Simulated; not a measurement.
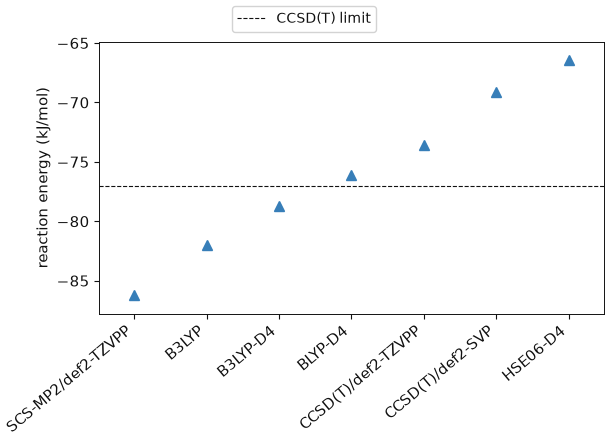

Electronic reaction energy of AlSi₂H₇ ([AlH2][SiH2][SiH3]) + HCl (Cl) → AlSiH₄Cl ([AlH2][SiH2]Cl) + SiH₄ ([SiH4]) (SMILES in brackets) at several levels (functionals in def2-TZVPP unless a basis is named), isolated molecules at PBE0-D4 triple-zeta geometries, minima by their frequencies, no zero-point or thermal terms. The line is frozen-core CCSD(T) at the basis limit (MP2 extrapolated from triple and quadruple zeta, plus CCSD(T) less MP2 in a smaller set). No dispersion term is added to B3LYP. The distance of SCS-MP2/def2-TZVPP, CCSD(T)/def2-TZVPP and CCSD(T)/def2-SVP to the limit includes basis error.

Q: What do zero-point energy and temperature add?

A: Zero-point change 3.5 kJ/mol; at 298.15 K and 1 bar the CCSD(T) limit plus thermal terms gives an enthalpy of reaction of −75.9 and a free energy of −73.3 kJ/mol (harmonic PBE0-D4 modes, ideal gas).

Q: Give the values.

A:
| level | kJ/mol | less CCSD(T) limit |
| --- | --- | --- |
| SCS-MP2/def2-TZVPP | −86.2 | −9.2 |
| B3LYP | −82.0 | −5.0 |
| B3LYP-D4 | −78.7 | −1.7 |
| BLYP-D4 | −76.1 | 0.9 |
| CCSD(T)/def2-TZVPP | −73.6 | 3.4 |
| CCSD(T)/def2-SVP | −69.1 | 7.9 |
| HSE06-D4 | −66.5 | 10.6 |
| CCSD(T) limit | −77.0 | 0.0 |
